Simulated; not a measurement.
## Single-point calculation of SO2F2 (charge −1)

System: SO2F2, charge −1, multiplicity 2.
Method: B2PLYP/def2-SVP, UKS.

The geometry was optimised with wB97X-V/def2-SVP.

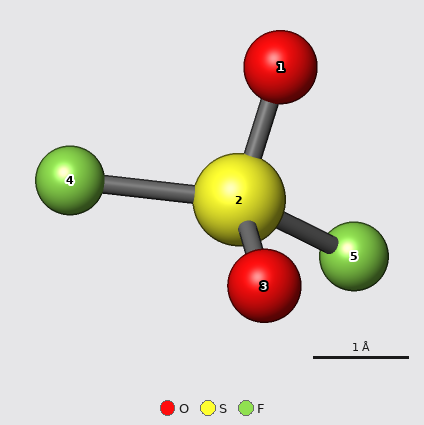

*The structure (ball-and-stick view, seen at a tilt; atoms are numbered from 1 in the order of the input).*

Input file
```yaml
crystal:
  periodic: [false, false, false]
  atoms:
    - {symbol: O, position_ang: [-0.439490, -0.086020, 1.367215]}
    - {symbol: S, position_ang: [-0.026189, 0.035783, -0.035403]}
    - {symbol: O, position_ang: [1.089943, -0.802645, -0.487377]}
    - {symbol: F, position_ang: [-1.400564, -0.792541, -0.848746]}
    - {symbol: F, position_ang: [0.776299, 1.645423, 0.004411]}
basis:
  gaussian: {orbitals: def2-SVP}
magnetization: {spin_polarized: true, initial_magnetization: 1}
hamiltonian: {xc: {name: B2PLYP}}
total_charge: -1
correlation: {frozen_orbitals: {F: 1, O: 1, S: 5}}
```

Run on 1 thread of Intel Xeon @ 2.50GHz (Skylake/Cascade Lake), 96 GiB of memory available, shared host.

Launch command:
```bash
dft run job.yaml --threads 1 --pin off --max-ram 3480MiB --events-out events.jsonl --progress --plain --runs-dir runs
```

What the program printed
```
Functional definition: B2PLYP
  name "B2PLYP"
  parameter a = 0.53
  parameter c = 0.27
  exchange = (1 - a)*b88_x + a*exact_x
  correlation = (1 - c)*lyp_c + c*(mp2_os + mp2_ss)
674 factors; integrals over basis functions are off by at most 1.0e-3 eV
mean field evaluation 1: about -20325.2133 eV, gradient 4.1e1 eV
mean field evaluation 2: about -20325.2783 eV, gradient 4.1e1 eV
mean field evaluation 4: about -20331.4654 eV, gradient 4.9e0 eV
mean field evaluation 8: about -20331.5567 eV, gradient 6.2e-1 eV
mean field evaluation 16: about -20331.5596 eV, gradient 5.9e-4 eV
mean field -20331.55955867 eV, -747.1710325551 hartree, gradient 2.6e-6 eV, S^2 0.762433; 0 other end points of the search recorded, 0 dependent functions left out
9 core orbitals not correlated: weight in the atoms' cores, before any rotation towards them, 1.000 or more for the frozen orbitals, at most 0.000 for the correlated occupied ones
reference -20331.55962891 eV, -747.1710351365 hartree; 17, 16 occupied and 48, 49 virtual orbitals, 674 factors
second order -29.78192254 eV of doubles, -0.00000000 eV of singles
Total energy: -20339.60074800 eV, -747.4665408124 hartree
```

Summary

| quantity | value |
| --- | --- |
| outcome | converged |
| total energy | −747.466541 hartree |
| SCF energy | −747.171035 hartree |
| basis functions | 74 |
| ⟨S²⟩ | 0.762 |
| SCF solution under orbital rotations | stable |
| wall time | 4.5 s |
| peak memory | 0.19 GiB |
